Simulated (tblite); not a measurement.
**Run report: C7H13BS, geometry relaxation (part 1 of 4)**

- system: C7H13BS, SMILES CC(=S)B1CCCCC1
- method: GFN2-xTB geometry optimisation, gas phase (tblite 0.8.0)

It belongs to a series of runs on one base structure; here: H on B replaced by C(S)CH3.

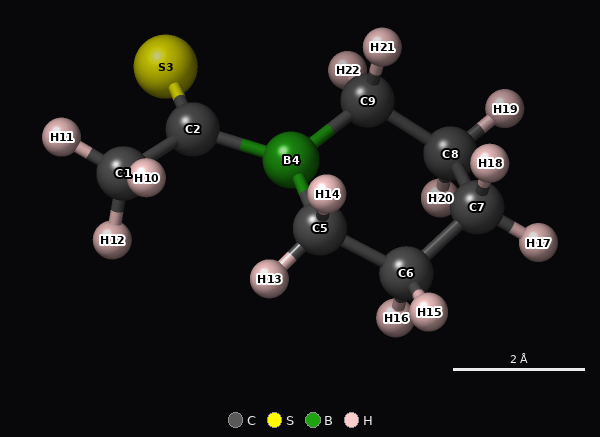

**Figure 1.** The input geometry (ball-and-stick view, seen at a tilt; atoms are numbered from 1 in the order of the input). Bond lengths as drawn: B–C 1.58 to 1.61 Å, C–C 1.51 to 1.54 Å, C–H 1.10 to 1.12 Å and C–S 1.46 Å.

Key numbers

- outcome: converged
- total energy: −709.4147 eV
- hardware: 1 CPU thread, shared host
- wall time: 1.8 s
- peak memory: 0.18 GiB

Input file
```
{"job": {"kind": "relax", "xc": "GFN2-xTB", "basis": "xTB"}, "charge": 0, "multiplicity": 1}
C      3.190100    -0.208200    -0.189100
C      2.087400    -0.202500     0.842100
S      2.437800    -0.473100     2.230100
B      0.567500    -0.106000     0.404400
C      0.197900     0.192100    -1.111100
C     -1.247000    -0.220900    -1.447100
C     -2.249500     0.352700    -0.439400
C     -1.960800    -0.175800     0.981900
C     -0.575000     0.233000     1.485500
H      3.019200     0.628100    -0.898800
H      4.187100    -0.072100     0.260100
H      3.163300    -1.170200    -0.741400
H      0.882600    -0.355800    -1.782500
H      0.328500     1.281800    -1.303200
H     -1.503600     0.155100    -2.459300
H     -1.319800    -1.329100    -1.447100
H     -3.274400     0.048700    -0.734300
H     -2.207200     1.455400    -0.440700
H     -2.738500     0.217500     1.679800
H     -2.042900    -1.288600     0.988500
H     -0.568900     1.337900     1.674100
H     -0.384300    -0.280600     2.446700
```

The first line tells a small driver script what to run in tblite; the rest is the geometry in Å.

Command:
```bash
OMP_NUM_THREADS=1 python <driver script> task.json out
```

Output
```
step      E/eV     max force
  0    -708.11758   12.236
  1    -708.76528    5.093
  2    -709.07906    2.899
  3    -709.19720    1.829
  4    -709.23484    0.495
  5    -709.24791    0.327
  6    -709.26056    0.196
  7    -709.26234    0.152
  8    -709.26644    0.087
  9    -709.26756    0.082
 10    -709.26872    0.080
 11    -709.26968    0.075
 12    -709.27089    0.081
 13    -709.27194    0.074
 14    -709.27287    0.065
 15    -709.27356    0.070
 16    -709.27413    0.075
 17    -709.27466    0.065
 18    -709.27523    0.056
 19    -709.27582    0.054
 20    -709.27637    0.056
 21    -709.27685    0.065
 22    -709.27730    0.054
 23    -709.27769    0.045
 24    -709.27798    0.035
 25    -709.27819    0.043
 26    -709.27840    0.049
 27    -709.27866    0.049
 28    -709.27898    0.044
 29    -709.27931    0.036
 30    -709.27962    0.037
 31    -709.27993    0.044
 32    -709.28022    0.044
 33    -709.28049    0.038
 34    -709.28073    0.030
 35    -709.28098    0.043
 36    -709.28125    0.050
 37    -709.28151    0.045
 38    -709.28174    0.037
 39    -709.28199    0.040
 40    -709.28233    0.059
 41    -709.28282    0.072
 42    -709.28348    0.071
 43    -709.28426    0.067
 44    -709.28521    0.083
 45    -709.28657    0.116
 46    -709.28869    0.130
 47    -709.29126    0.117
 48    -709.28832    0.407
 49    -709.29642    0.111
 50    -709.29912    0.096
 51    -709.29828    0.481
 52    -709.30522    0.079
 53    -709.30693    0.088
 54    -709.30338    0.528
 55    -709.31105    0.105
 56    -709.31276    0.113
 57    -709.31598    0.277
 58    -709.31831    0.108
 59    -709.32041    0.100
 60    -709.32461    0.101
 61    -709.32746    0.104
 62    -709.32952    0.106
 63    -709.33250    0.113
 64    -709.33573    0.124
 65    -709.33877    0.164
 66    -709.34155    0.142
 67    -709.34378    0.285
 68    -709.34683    0.111
 69    -709.35022    0.101
 70    -709.35457    0.209
 71    -709.35666    0.158
 72    -709.35911    0.186
 73    -709.36237    0.149
 74    -709.36603    0.076
 75    -709.36775    0.153
 76    -709.36884    0.148
 77    -709.37001    0.079
 78    -709.37129    0.120
 79    -709.37252    0.112
 80    -709.37348    0.085
 81    -709.37429    0.057
 82    -709.37503    0.055
 83    -709.37583    0.056
 84    -709.37648    0.055
 85    -709.37717    0.060
 86    -709.37785    0.063
 87    -709.37888    0.064
 88    -709.37987    0.070
 89    -709.38092    0.083
 90    -709.38172    0.063
 91    -709.38251    0.074
 92    -709.38318    0.081
 93    -709.38411    0.080
 94    -709.38514    0.079
 95    -709.38660    0.058
 96    -709.38739    0.059
 97    -709.38827    0.050
 98    -709.38877    0.044
 99    -709.38927    0.043
100    -709.38992    0.049
101    -709.39062    0.058
102    -709.39116    0.056
103    -709.39156    0.049
104    -709.39198    0.046
105    -709.39244    0.052
106    -709.39287    0.035
107    -709.39320    0.035
108    -709.39351    0.041
109    -709.39384    0.043
110    -709.39421    0.037
111    -709.39445    0.032
112    -709.39462    0.026
113    -709.39477    0.029
114    -709.39490    0.021
115    -709.39501    0.022
116    -709.39513    0.035
117    -709.39532    0.044
118    -709.39558    0.044
119    -709.39588    0.043
120    -709.39618    0.043
121    -709.39646    0.035
122    -709.39681    0.039
123    -709.39716    0.044
124    -709.39756    0.044
125    -709.39792    0.046
126    -709.39832    0.049
127    -709.39866    0.044
128    -709.39896    0.037
129    -709.39918    0.027
130    -709.39939    0.030
131    -709.39955    0.034
132    -709.39968    0.033
133    -709.39981    0.031
134    -709.39996    0.027
135    -709.40014    0.025
136    -709.40035    0.034
137    -709.40058    0.039
138    -709.40083    0.045
139    -709.40111    0.046
140    -709.40142    0.047
141    -709.40171    0.046
142    -709.40193    0.068
143    -709.40231    0.044
144    -709.40277    0.033
145    -709.40313    0.043
146    -709.40349    0.050
147    -709.40378    0.035
148    -709.40405    0.036
149    -709.40433    0.033
150    -709.40462    0.034
151    -709.40488    0.051
152    -709.40510    0.032
153    -709.40529    0.035
154    -709.40544    0.033
155    -709.40560    0.045
156    -709.40575    0.028
157    -709.40585    0.022
158    -709.40590    0.014
159    -709.40594    0.015
160    -709.40599    0.015
161    -709.40604    0.016
162    -709.40610    0.018
163    -709.40616    0.019
164    -709.40624    0.018
165    -709.40634    0.025
166    -709.40645    0.029
167    -709.40657    0.033
168    -709.40670    0.027
169    -709.40684    0.030
170    -709.40703    0.034
171    -709.40724    0.035
172    -709.40744    0.033
173    -709.40762    0.036
174    -709.40780    0.037
175    -709.40802    0.038
176    -709.40824    0.032
177    -709.40844    0.025
178    -709.40862    0.024
179    -709.40883    0.032
180    -709.40910    0.040
181    -709.40938    0.040
182    -709.40963    0.039
183    -709.40985    0.058
184    -709.41011    0.045
185    -709.41046    0.039
186    -709.41069    0.040
187    -709.41098    0.055
188    -709.41133    0.062
189    -709.41177    0.054
190    -709.41219    0.056
191    -709.41247    0.056
192    -709.41276    0.035
193    -709.41298    0.027
194    -709.41325    0.045
195    -709.41355    0.040
196    -709.41379    0.034
197    -709.41397    0.039
198    -709.41411    0.034
199    -709.41426    0.020
200    -709.41437    0.023
201    -709.41443    0.041
202    -709.41450    0.018
203    -709.41455    0.013
204    -709.41460    0.016
205    -709.41464    0.013
206    -709.41467    0.011
207    -709.41469    0.009
```

Trajectory as extended XYZ (Å, eV, eV/Å), 37 of the 208 frames kept, from step=0 to step=207
```
22
Properties=species:S:1:pos:R:3:forces:R:3 step=0 energy=-708.11758
C     3.1901   -0.2082   -0.1891    0.0730   0.5460  -0.9690
C     2.0874   -0.2025    0.8421   -2.7030   1.2270 -10.4410
S     2.4378   -0.4731    2.2301    2.9280  -2.0680  11.6990
B     0.5675   -0.1060    0.4044   -0.4860   1.6620  -0.2530
C     0.1979    0.1921   -1.1111    0.0870  -0.5550   0.0200
C    -1.2470   -0.2209   -1.4471   -0.1330   0.1720  -0.3290
C    -2.2495    0.3527   -0.4394   -0.1420  -0.2500   0.2370
C    -1.9608   -0.1758    0.9819   -0.7140  -0.0500   0.1060
C    -0.5750    0.2330    1.4855    0.5640  -0.3210  -0.1540
H     3.0192    0.6281   -0.8988    0.1800  -0.5870   0.1630
H     4.1871   -0.0721    0.2601   -0.4490  -0.1980  -0.0600
H     3.1633   -1.1702   -0.7414    0.0450   0.6080   0.2260
H     0.8826   -0.3558   -1.7825   -0.2510   0.3990  -0.0130
H     0.3285    1.2818   -1.3032   -0.0460  -0.6660   0.1140
H    -1.5036    0.1551   -2.4593    0.0580  -0.3280   0.4030
H    -1.3198   -1.3291   -1.4471    0.0180   0.6080  -0.0500
H    -3.2744    0.0487   -0.7343    0.4580   0.1840   0.1350
H    -2.2072    1.4554   -0.4407    0.0360  -0.4000  -0.0090
H    -2.7385    0.2175    1.6798    0.4180  -0.2920  -0.4350
H    -2.0429   -1.2886    0.9885    0.0430   0.7090  -0.0580
H    -0.5689    1.3379    1.6741    0.0890  -0.8340  -0.0820
H    -0.3843   -0.2806    2.4467   -0.0740   0.4330  -0.2510
22
Properties=species:S:1:pos:R:3:forces:R:3 step=6 energy=-709.26056
C     3.1759   -0.1922   -0.2051   -0.0180  -0.0150   0.0270
C     2.0732   -0.2259    0.8068    0.0440   0.1060   0.1590
S     2.4747   -0.4966    2.3770    0.0210  -0.0370  -0.0150
B     0.5701   -0.0050    0.4005    0.0310  -0.0190   0.0130
C     0.1896    0.1694   -1.1126    0.0520   0.0160  -0.0080
C    -1.2542   -0.2130   -1.4477    0.0270  -0.0360  -0.0070
C    -2.2467    0.3432   -0.4315   -0.0010   0.0210  -0.0180
C    -1.9671   -0.1734    0.9770    0.0220  -0.0330  -0.0060
C    -0.5659    0.2136    1.4663    0.0430   0.0320   0.0040
H     3.0322    0.6128   -0.9258   -0.0480  -0.0540   0.0270
H     4.1529   -0.0852    0.2637   -0.0460  -0.0100   0.0600
H     3.1716   -1.1386   -0.7503   -0.0330   0.0400  -0.0490
H     0.8697   -0.3382   -1.7980   -0.0330  -0.0230  -0.0730
H     0.3217    1.2410   -1.3036   -0.0330   0.0470  -0.0800
H    -1.5106    0.1398   -2.4498   -0.0360   0.0020   0.0090
H    -1.3244   -1.3015   -1.4532   -0.0530  -0.0660  -0.0090
H    -3.2576    0.0559   -0.7280   -0.0310  -0.0070   0.0060
H    -2.2014    1.4334   -0.4377    0.0400   0.0550   0.0210
H    -2.7263    0.2085    1.6645    0.0250   0.0210  -0.0120
H    -2.0452   -1.2614    0.9817   -0.0220  -0.0680  -0.0440
H    -0.5634    1.2903    1.6720   -0.0180   0.0620   0.0240
H    -0.3793   -0.2575    2.4330    0.0700  -0.0360  -0.0280
22
Properties=species:S:1:pos:R:3:forces:R:3 step=12 energy=-709.27089
C     3.1711   -0.1916   -0.1930   -0.0280   0.0210   0.0100
C     2.0769   -0.2081    0.8263   -0.0290  -0.0720   0.0240
S     2.4852   -0.5087    2.3897   -0.0470   0.0160  -0.0570
B     0.5765    0.0053    0.3976    0.0260   0.0560  -0.0090
C     0.1922    0.1697   -1.1222    0.0130  -0.0190   0.0220
C    -1.2549   -0.2198   -1.4468    0.0080   0.0040  -0.0150
C    -2.2420    0.3449   -0.4309    0.0030   0.0090  -0.0040
C    -1.9597   -0.1781    0.9741    0.0090   0.0100   0.0120
C    -0.5603    0.2195    1.4637    0.0380  -0.0170  -0.0300
H     3.0166    0.6087   -0.9145    0.0270   0.0460   0.0240
H     4.1462   -0.0900    0.2796   -0.0030  -0.0140  -0.0330
H     3.1545   -1.1301   -0.7529   -0.0180   0.0110   0.0580
H     0.8613   -0.3417   -1.8172   -0.0070  -0.0020   0.0020
H     0.3112    1.2422   -1.3286   -0.0110  -0.0320  -0.0260
H    -1.5171    0.1357   -2.4457   -0.0230  -0.0090  -0.0360
H    -1.3367   -1.3093   -1.4538    0.0070  -0.0010   0.0150
H    -3.2559    0.0620   -0.7241   -0.0090   0.0180   0.0070
H    -2.1880    1.4359   -0.4329    0.0280   0.0110   0.0010
H    -2.7155    0.2085    1.6606   -0.0240  -0.0130   0.0320
H    -2.0459   -1.2672    0.9690    0.0370   0.0020   0.0090
H    -0.5702    1.2963    1.6799   -0.0070  -0.0360   0.0160
H    -0.3558   -0.2646    2.4213    0.0100   0.0110  -0.0220
22
Properties=species:S:1:pos:R:3:forces:R:3 step=17 energy=-709.27466
C     3.1656   -0.1857   -0.1848    0.0130  -0.0010  -0.0100
C     2.0711   -0.2107    0.8299    0.0000   0.0410  -0.0020
S     2.4762   -0.5143    2.3906   -0.0440  -0.0180   0.0440
B     0.5790    0.0171    0.3901   -0.0380  -0.0160  -0.0110
C     0.1921    0.1672   -1.1299   -0.0250   0.0020  -0.0310
C    -1.2568   -0.2233   -1.4495   -0.0220   0.0010   0.0120
C    -2.2379    0.3485   -0.4299    0.0020   0.0000   0.0090
C    -1.9544   -0.1785    0.9746    0.0000  -0.0020  -0.0110
C    -0.5539    0.2218    1.4585   -0.0300   0.0080   0.0150
H     3.0146    0.6228   -0.8973    0.0220   0.0060  -0.0160
H     4.1446   -0.0957    0.2804    0.0050   0.0000   0.0170
H     3.1371   -1.1258   -0.7383    0.0060   0.0060  -0.0520
H     0.8578   -0.3473   -1.8253    0.0140  -0.0200   0.0110
H     0.3036    1.2364   -1.3513    0.0190   0.0070  -0.0060
H    -1.5241    0.1285   -2.4501    0.0010  -0.0290   0.0170
H    -1.3403   -1.3130   -1.4491    0.0050   0.0110   0.0030
H    -3.2555    0.0738   -0.7194    0.0100   0.0300   0.0050
H    -2.1716    1.4395   -0.4307    0.0070  -0.0130  -0.0010
H    -2.7114    0.2017    1.6660    0.0200  -0.0250  -0.0120
H    -2.0333   -1.2682    0.9653    0.0150   0.0080   0.0050
H    -0.5753    1.2937    1.6900    0.0210   0.0160   0.0070
H    -0.3378   -0.2691    2.4093   -0.0020  -0.0120   0.0050
22
Properties=species:S:1:pos:R:3:forces:R:3 step=23 energy=-709.27769
C     3.1644   -0.1793   -0.1790    0.0060   0.0060  -0.0020
C     2.0632   -0.2011    0.8310    0.0150  -0.0050  -0.0420
S     2.4426   -0.5238    2.3955    0.0100  -0.0010  -0.0300
B     0.5735    0.0262    0.3815    0.0260   0.0060   0.0130
C     0.1882    0.1646   -1.1404    0.0160   0.0010   0.0120
C    -1.2619   -0.2276   -1.4498    0.0100  -0.0140  -0.0030
C    -2.2334    0.3525   -0.4268   -0.0070   0.0140  -0.0090
C    -1.9485   -0.1796    0.9745   -0.0110  -0.0060   0.0010
C    -0.5518    0.2266    1.4576    0.0030   0.0030   0.0050
H     3.0262    0.6366   -0.8870    0.0100   0.0070   0.0200
H     4.1440   -0.1031    0.2887   -0.0190  -0.0150   0.0180
H     3.1260   -1.1118   -0.7471    0.0120   0.0230   0.0020
H     0.8564   -0.3611   -1.8255   -0.0130  -0.0160   0.0000
H     0.3061    1.2305   -1.3749    0.0030  -0.0020  -0.0040
H    -1.5351    0.1111   -2.4523   -0.0080   0.0100  -0.0010
H    -1.3426   -1.3164   -1.4403   -0.0110  -0.0280   0.0150
H    -3.2557    0.0973   -0.7136   -0.0170  -0.0160  -0.0010
H    -2.1524    1.4413   -0.4273    0.0130   0.0320   0.0140
H    -2.7071    0.1865    1.6695   -0.0160   0.0120   0.0030
H    -2.0149   -1.2694    0.9622   -0.0070  -0.0180  -0.0180
H    -0.5704    1.2956    1.7023   -0.0060   0.0050  -0.0010
H    -0.3269   -0.2765    2.4002   -0.0080   0.0040   0.0100
22
Properties=species:S:1:pos:R:3:forces:R:3 step=29 energy=-709.27931
C     3.1687   -0.1725   -0.1795   -0.0080   0.0010   0.0170
C     2.0616   -0.1976    0.8218   -0.0170   0.0000   0.0300
S     2.4335   -0.5320    2.3859    0.0260  -0.0120  -0.0060
B     0.5725    0.0340    0.3789   -0.0070  -0.0270  -0.0020
C     0.1861    0.1599   -1.1441    0.0010  -0.0100   0.0140
C    -1.2657   -0.2327   -1.4469    0.0050   0.0150  -0.0030
C    -2.2327    0.3586   -0.4255    0.0090  -0.0120   0.0090
C    -1.9490   -0.1805    0.9732    0.0120   0.0070   0.0140
C    -0.5530    0.2288    1.4584    0.0150   0.0010  -0.0110
H     3.0421    0.6550   -0.8758    0.0310   0.0040   0.0130
H     4.1406   -0.1143    0.3054    0.0150   0.0090  -0.0190
H     3.1290   -1.0971   -0.7592    0.0070   0.0150  -0.0160
H     0.8507   -0.3779   -1.8239   -0.0090   0.0010   0.0090
H     0.3096    1.2232   -1.3895   -0.0080  -0.0210  -0.0110
H    -1.5415    0.1018   -2.4500   -0.0030  -0.0100  -0.0140
H    -1.3488   -1.3226   -1.4276   -0.0100   0.0270   0.0020
H    -3.2573    0.1076   -0.7105    0.0070   0.0290  -0.0020
H    -2.1380    1.4477   -0.4205   -0.0210  -0.0240  -0.0160
H    -2.7094    0.1807    1.6691   -0.0070  -0.0050   0.0050
H    -2.0104   -1.2713    0.9515   -0.0130   0.0130   0.0070
H    -0.5723    1.2973    1.7075   -0.0210  -0.0060  -0.0070
H    -0.3269   -0.2766    2.4001   -0.0050   0.0070  -0.0140
```

Hardware used: one thread of Intel Xeon Platinum 8488C. The machine was shared with other jobs.
